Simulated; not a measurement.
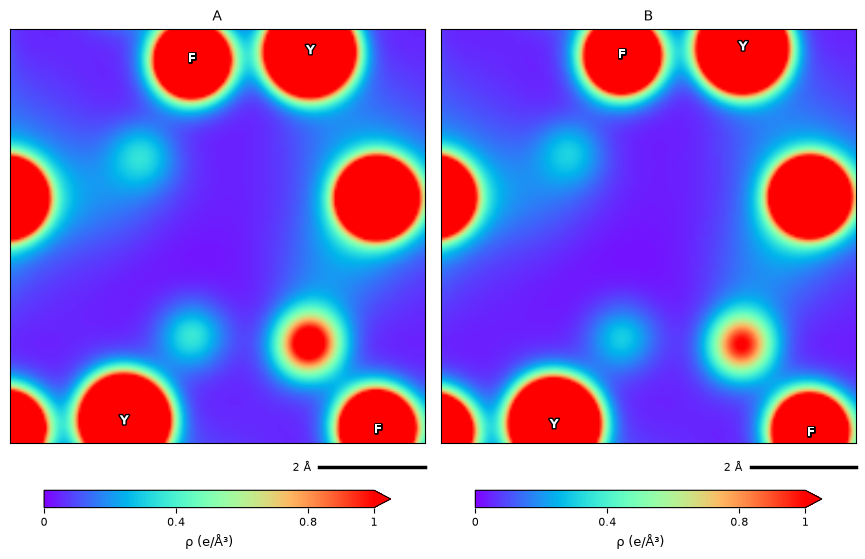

Y₃TaF₂. The valence pseudo-density of two cells that differ in size and shape, on the (101) plane of each (indices in the axes of the calculation cell), at one length scale and on one colour scale: B has 26.7 Å³ an atom and A 25.0.

Space group P-62m; a generated structure, not necessarily the stable one.

These are results of an electronic-structure code, DFT PBE, scalar-relativistic, plane waves, PAW, not measurements.

In a PAW calculation such maps are meaningful between the atoms, not at the nuclei.

### What does the compression do to the bonding and the properties?

From the larger cell to the smaller, the shortest Y–F contact goes from 2.30 to 2.26 Å, and the density at its midpoint from 0.35 to 0.39 e/Å³; the pressure goes from −4.6 to −1.6 GPa.

Of two timed runs behind this (PBE fixed-volume relaxation; inputs of 6 atoms), the shorter needed 95 s of wall time and the longer 2 min, on one thread of Intel Xeon Platinum 8375C (Ice Lake). The hosts were shared, and the program was a development build.
